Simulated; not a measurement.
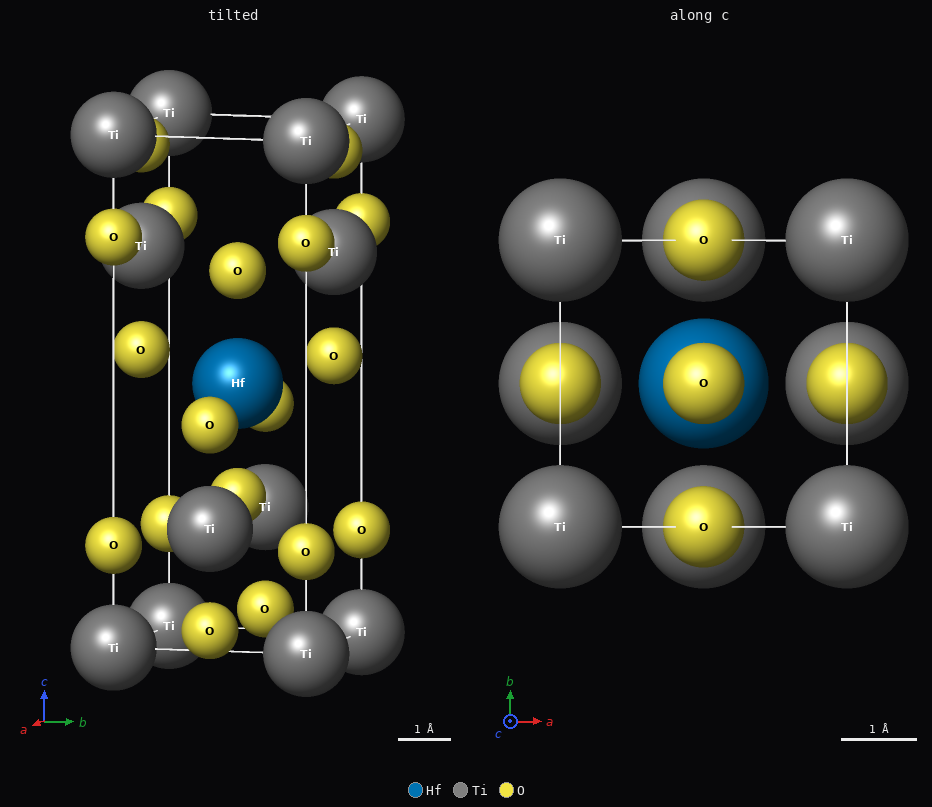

We look at a spheres-only model of the crystal slightly off an axis and along the c axis. The outline marks the conventional unit cell.

HfTi$_{3}$O$_{8}$, space group P-4m2 (No. 115), a = 3.858 Å, b = 3.858 Å, c = 9.937 Å, α = 90.00°, β = 90.00°, γ = 90.00°. Source of the structure: a structure type filled with these elements by a generator (whether the compound takes this form wasn't checked). Earlier steps of the study, as a rule a relaxation of our own, may have changed the cell and positions, so they can lie some per cent off the listed ones. It went into a calculation with the program.

This one geometry was computed with an electronic-structure code (DFT, plane waves, PAW) at three levels of theory: PBE, PBE+U (U_eff = 4.00 eV on Ti d) and r2SCAN.

Which level gives the highest pressure at this volume, and what does that say about its equilibrium volume?

Answer. Highest: PBE+U (U_eff = 4.00 eV on Ti d) (2.1 GPa), which points to the largest equilibrium volume. Lowest, with the smallest volume: r2SCAN (-4.6 GPa). Levels within 0.5 GPa of each other can't be told apart.

How does the band gap change with the level of theory?

Answer. PBE: a gap of 2.09 eV, indirect; r2SCAN: a gap of 2.45 eV, indirect; PBE+U (U_eff = 4.00 eV on Ti d): a gap of 2.57 eV, indirect.

Collect the results in a table.

Answer.
| level | cutoff (eV) | k-mesh of the run's cell | gap (eV) | pressure (GPa) |
| --- | --- | --- | --- | --- |
| PBE | 420 | 8×8×4 | 2.09 | 0.0 |
| PBE+U (U_eff = 4.00 eV on Ti d) | 420 | 8×8×4 | 2.57 | 2.1 |
| r2SCAN | 500 | 8×8×4 | 2.45 | -4.6 |

Gaps are taken on the k-mesh, the band path or extra points of each run.

Wall times with 12 atoms in the input: PBE single point, 2.7 min; PBE+U single point, 3 min; r2SCAN single point, 4 min. They ran on 4 threads of Arm Neoverse N1. Launch command: `dft run input.yaml --threads 4 --pin off --max-ram 8192MiB --backend cpu --events-out ev --progress --plain --runs-dir out`. The times give a sense of scale, and aren't a controlled comparison. The hosts were shared with other jobs. The program was a development build.
